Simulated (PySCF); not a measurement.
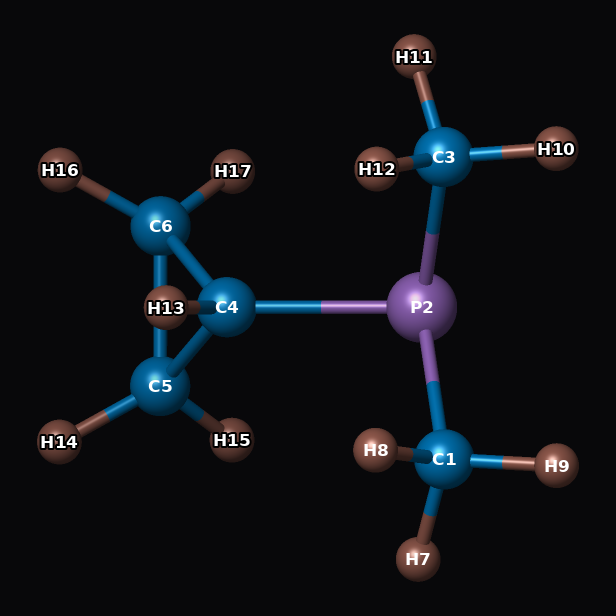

Computed geometry: PBE0-D3(BJ)/def2-SVP optimisation. No frequency run is at hand to confirm it as a minimum. Properties computed with B3LYP/pcJ-1 indirect spin-spin coupling, non-relativistic, gas phase (PySCF 2.14.0). Isotopes: 13C, 1H, 31P.

Give the spin–spin coupling constants of these pairs, with the number of bonds between them: P2/C3, P2/C5, P2/H13, P2/H7, P2/H11, P2/H16.

```csv
pair,bonds apart,J (Hz)
"P2, C3",1,−25.4
"P2, C5",2,16.1
"P2, H13",2,−3.6
"P2, H7",2,13.0
"P2, H11",2,12.3
"P2, H16",3,7.7
```

The B3LYP/pcJ-1 indirect spin-spin coupling run behind this (17 atoms in its input) took 75 s of wall time on one thread of Arm Neoverse V2, with a peak memory of 1.1 GiB. The host was shared with other jobs.
